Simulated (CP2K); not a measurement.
# GeSiH3ClO (SMILES Cl[SiH]1[O][GeH2]1) at B3LYP/6-31G(d) (spherical functions)

What is the vertical ionisation energy of GeSiH3ClO at B3LYP/6-31G* (spherical functions)? 

The results are computed with CP2K 2026.2.

6 further runs of the same task are left out: 3 that didn't finish, 3 set aside as unsound or not needed.

## 1. Starting point

The species is GeSiH3ClO (7 atoms), meant as a singlet with charge 0. SMILES: `Cl[SiH]1[O][GeH2]1`. Geometry: relaxed at PBE0-D4/def2-TZVP.

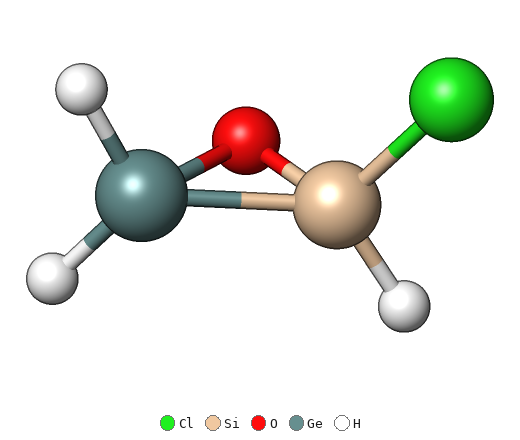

The structure, seen from a chosen angle (chlorine green, silicon light orange, oxygen red, germanium teal, hydrogen white).

## 2. A single-point energy at B3LYP/6-31G(d) (spherical functions)

File job.inp:

```
&GLOBAL
   PROJECT job
   RUN_TYPE ENERGY
   PRINT_LEVEL MEDIUM
&END GLOBAL

&FORCE_EVAL
   METHOD QS
   &DFT
      BASIS_SET_FILE_NAME ./6_31gs.basis
      POTENTIAL_FILE_NAME POTENTIAL
      &QS
         METHOD GAPW
         EPS_DEFAULT 1.0E-10
      &END QS
      &MGRID
         CUTOFF 280
         REL_CUTOFF 50
         NGRIDS 4
      &END MGRID
      &POISSON
         PERIODIC NONE
         POISSON_SOLVER MULTIPOLE
      &END POISSON
      &SCF
         SCF_GUESS ATOMIC
         EPS_SCF 1.0E-07
         MAX_SCF 80
         ADDED_MOS 3
         &DIAGONALIZATION
            ALGORITHM STANDARD
         &END DIAGONALIZATION
         &MIXING
            METHOD DIRECT_P_MIXING
            ALPHA 0.4
         &END MIXING
      &END SCF
      &XC
         &XC_FUNCTIONAL
            &HYB_GGA_XC_B3LYP
            &END HYB_GGA_XC_B3LYP
         &END XC_FUNCTIONAL
         &HF
            FRACTION 0.2
            &SCREENING
               EPS_SCHWARZ 1.0E-10
            &END SCREENING
            &MEMORY
               MAX_MEMORY 1050
            &END MEMORY
         &END HF
      &END XC
      &PRINT
         &MOMENTS
            PERIODIC F
            REFERENCE COM
            MAX_MOMENT 1
         &END MOMENTS
         &MO ON
            ENERGIES T
            OCCUPATION_NUMBERS T
            NDIGITS 6
            &EACH
               QS_SCF 0
            &END EACH
            ADD_LAST NUMERIC
         &END MO
         &LOWDIN ON
         &END LOWDIN
         &HIRSHFELD OFF
         &END HIRSHFELD
      &END PRINT
   &END DFT
   &SUBSYS
      &CELL
         ABC 9.9 11.8 9
         PERIODIC NONE
      &END CELL
      &COORD
         Cl     0.946700    -2.488800     0.655700
         Si    -0.269300    -1.038200    -0.101800
         O      0.399800     0.013200    -1.157400
         Ge     0.044800     1.152900     0.326900
         H     -1.538000    -1.691900    -0.484400
         H     -0.900200     2.274100    -0.128200
         H      1.377500     1.710600     0.843500
      &END COORD
      &TOPOLOGY
         &CENTER_COORDINATES
         &END CENTER_COORDINATES
      &END TOPOLOGY
      &KIND Cl
         BASIS_SET 6-31Gs
         POTENTIAL ALL
         LEBEDEV_GRID 194
         RADIAL_GRID 100
      &END KIND
      &KIND Si
         BASIS_SET 6-31Gs
         POTENTIAL ALL
         LEBEDEV_GRID 194
         RADIAL_GRID 100
      &END KIND
      &KIND O
         BASIS_SET 6-31Gs
         POTENTIAL ALL
         LEBEDEV_GRID 194
         RADIAL_GRID 100
      &END KIND
      &KIND Ge
         BASIS_SET 6-31Gs
         POTENTIAL ALL
         LEBEDEV_GRID 194
         RADIAL_GRID 100
      &END KIND
      &KIND H
         BASIS_SET 6-31Gs
         POTENTIAL ALL
         LEBEDEV_GRID 194
         RADIAL_GRID 100
      &END KIND
   &END SUBSYS
&END FORCE_EVAL
```

Command:

```bash
$ OMP_NUM_THREADS=1 cp2k.psmp -i job.inp -o job.out
```

Standard output, cut to the lines that bear on the results:

```text
CP2K| version string:                                       CP2K version 2026.2
[...]
 GLOBAL| Method name                                                        CP2K
[...]
 GLOBAL| Run type                                                         ENERGY
[...]
 DFT| Spin restricted Kohn-Sham (RKS) calculation                            RKS
 DFT| Multiplicity                                                             1
[...]
 DFT| Charge                                                                   0
[...]
 FUNCTIONAL| HYB_GGA_XC_B3LYP:
[...]
 QS| Method:                                                                GAPW
[...]
 QS| Density cutoff [a.u.]:                                                140.0
[...]
 QS| Relative density cutoff [a.u.]:                                        25.0
[...]
                             - Atoms:                                          7
[...]
                             - Spherical basis functions:                     88
[...]
 Number of electrons:                                                         74
[...]
     1 P_Mix/Diag. 0.40E+00   17.6     0.50270358     -2904.1385485649 -2.90E+03
[...]
    16 DIIS/Diag.  0.85E-07    3.1     0.00000003     -2903.5252154432  4.55E-13
  *** SCF run converged in    16 steps ***
[...]
  Overlap energy of the core charge distribution:               0.00001073394372
  Self energy of the core charge distribution:               -936.57968459119354
  Core Hamiltonian energy:                                  -2135.97759849846489
  Hartree energy:                                             225.52587328876118
  Exchange-correlation energy:                                -22.66028578715015
  Hartree-Fock Exchange energy:                               -26.92787749536201
[...]
                     Mulliken Population Analysis
 #  Atom  Element  Kind  Atomic population                           Net charge
       1     Cl       1         17.219008                             -0.219008
       2     Si       2         13.318298                              0.681702
       3     O        3          8.563550                             -0.563550
       4     Ge       4         31.961405                              0.038595
       5     H        5          1.046258                             -0.046258
       6     H        5          0.949129                              0.050871
       7     H        5          0.942352                              0.057648
 # Total charge                             74.000000                  0.000000
[...]
  Dipole moment [Debye]
    X= -0.1457137E+01 Y=  0.1175877E+01 Z=  0.1214127E+01  Total=      2.2316004
 ENERGY| Total FORCE_EVAL ( QS ) energy [hartree]          -2903.525215443246907
[...]
```

It took 68 s on 1 thread of Intel Xeon at 2.70GHz, shared host; peak memory 0.67 GiB.

## 3. The doublet cation, same level

File molecule.inp:

```
&FORCE_EVAL
  METHOD QS
  &DFT
    BASIS_SET_FILE_NAME ./6_31gs.basis
    POTENTIAL_FILE_NAME POTENTIAL
    CHARGE 1
    MULTIPLICITY 2
    LSD T
    &QS
      METHOD GAPW
      EPS_DEFAULT 1.0E-10
    &END QS
    &MGRID
      CUTOFF 280
      REL_CUTOFF 50
      NGRIDS 4
    &END MGRID
    &POISSON
      PERIODIC NONE
      POISSON_SOLVER MULTIPOLE
    &END POISSON
    &SCF
      SCF_GUESS ATOMIC
      EPS_SCF 1.0E-07
      MAX_SCF 60
      ADDED_MOS 3
      &DIAGONALIZATION
        ALGORITHM STANDARD
      &END DIAGONALIZATION
      &MIXING
        METHOD DIRECT_P_MIXING
        ALPHA 0.4
      &END MIXING
    &END SCF
    &XC
      &XC_FUNCTIONAL
        &HYB_GGA_XC_B3LYP
        &END HYB_GGA_XC_B3LYP
      &END XC_FUNCTIONAL
      &HF
        FRACTION 0.2
        &SCREENING
          EPS_SCHWARZ 1.0E-10
          SCREEN_ON_INITIAL_P F
        &END SCREENING
        &INTERACTION_POTENTIAL
          POTENTIAL_TYPE COULOMB
        &END INTERACTION_POTENTIAL
        &MEMORY
          MAX_MEMORY 1050
        &END MEMORY
      &END HF
    &END XC
    &PRINT
      &MOMENTS
        PERIODIC F
        REFERENCE COM
        MAX_MOMENT 1
      &END MOMENTS
      &MO ON
        ENERGIES T
        OCCUPATION_NUMBERS T
        NDIGITS 6
        &EACH
          QS_SCF 0
        &END EACH
        ADD_LAST NUMERIC
      &END MO
      &LOWDIN ON
      &END LOWDIN
      &HIRSHFELD OFF
      &END HIRSHFELD
      &MO_MOLDEN ON
        NDIGITS 8
      &END MO_MOLDEN
    &END PRINT
  &END DFT
  &SUBSYS
    &CELL
      ABC [angstrom] 9.9 11.8 9
      PERIODIC NONE
    &END CELL
    &COORD
      Cl     0.946700    -2.488800     0.655700
      Si    -0.269300    -1.038200    -0.101800
      O      0.399800     0.013200    -1.157400
      Ge     0.044800     1.152900     0.326900
      H     -1.538000    -1.691900    -0.484400
      H     -0.900200     2.274100    -0.128200
      H      1.377500     1.710600     0.843500
    &END COORD
    &TOPOLOGY
      &CENTER_COORDINATES
      &END CENTER_COORDINATES
    &END TOPOLOGY
    &KIND Cl
      BASIS_SET 6-31Gs
      POTENTIAL ALL
      LEBEDEV_GRID 194
      RADIAL_GRID 100
    &END KIND
    &KIND Si
      BASIS_SET 6-31Gs
      POTENTIAL ALL
      LEBEDEV_GRID 194
      RADIAL_GRID 100
    &END KIND
    &KIND O
      BASIS_SET 6-31Gs
      POTENTIAL ALL
      LEBEDEV_GRID 194
      RADIAL_GRID 100
    &END KIND
    &KIND Ge
      BASIS_SET 6-31Gs
      POTENTIAL ALL
      LEBEDEV_GRID 194
      RADIAL_GRID 100
    &END KIND
    &KIND H
      BASIS_SET 6-31Gs
      POTENTIAL ALL
      LEBEDEV_GRID 194
      RADIAL_GRID 100
    &END KIND
  &END SUBSYS
&END FORCE_EVAL
&GLOBAL
  PROJECT molecule
  RUN_TYPE ENERGY
  PRINT_LEVEL MEDIUM
&END GLOBAL
```

Command:

```bash
$ OMP_NUM_THREADS=1 cp2k.psmp molecule.inp > molecule.out
```

Standard output, cut to the lines that bear on the results:

```text
CP2K| version string:                                       CP2K version 2026.2
[...]
 GLOBAL| Method name                                                        CP2K
[...]
 GLOBAL| Run type                                                         ENERGY
[...]
 DFT| Spin unrestricted (spin-polarized) Kohn-Sham calculation               UKS
 DFT| Multiplicity                                                             2
[...]
 DFT| Charge                                                                   1
[...]
 FUNCTIONAL| HYB_GGA_XC_B3LYP:
[...]
 QS| Method:                                                                GAPW
[...]
 QS| Density cutoff [a.u.]:                                                140.0
[...]
 QS| Relative density cutoff [a.u.]:                                        25.0
[...]
                             - Atoms:                                          7
[...]
                             - Spherical basis functions:                     88
[...]
 Number of electrons:                                                         37
[...]
     1 P_Mix/Diag. 0.40E+00   19.2     0.22526911     -2880.8798913926 -2.88E+03
[...]
    27 DIIS/Diag.  0.15E-06    5.1     0.00000009     -2903.1868695985  1.36E-12
  *** SCF run converged in    27 steps ***
[...]
  Overlap energy of the core charge distribution:               0.00001073394372
  Self energy of the core charge distribution:               -936.57968459119354
  Core Hamiltonian energy:                                  -2136.29387069960603
  Hartree energy:                                             225.86259220874950
  Exchange-correlation energy:                                -22.40405637767654
  Hartree-Fock Exchange energy:                               -26.86618133239489
[...]
  Ideal and single determinant S**2 :                    0.750000       0.753829
[...]
  Dipole moment [Debye]
    X= -0.2304394E+01 Y=  0.1754514E+01 Z=  0.1244725E+01  Total=      3.1524418
 ENERGY| Total FORCE_EVAL ( QS ) energy [hartree]          -2903.186869598533576
[...]
```

It took 2.8 min on 1 thread of Intel Xeon at 2.70GHz, shared host; peak memory 0.8 GiB.

## 4. Results

Level: B3LYP/6-31G* (spherical functions).

| quantity | value |
| --- | --- |
| singlet GeSiH3ClO: total energy | -2903.52522 Eh |
| singlet GeSiH3ClO: dipole moment | 2.23 D |
| singlet GeSiH3ClO: HOMO energy | -6.89 eV |
| singlet GeSiH3ClO: LUMO energy | -1.46 eV |
| singlet GeSiH3ClO: HOMO–LUMO gap | 5.43 eV |
| doublet cation: total energy | -2903.18687 Eh |
| doublet cation: HOMO energy (highest over α and β) | -13.85 eV |
| doublet cation: LUMO energy (lowest over α and β) | -11.50 eV |
| doublet cation: ⟨S²⟩ | 0.754 |
| vertical ionisation energy (to the doublet cation) | 9.207 eV |

The vertical ionisation energy comes to 9.21 eV (888 kJ/mol). The negative HOMO energy of the first species, 6.89 eV, lies 2.31 eV below that difference.
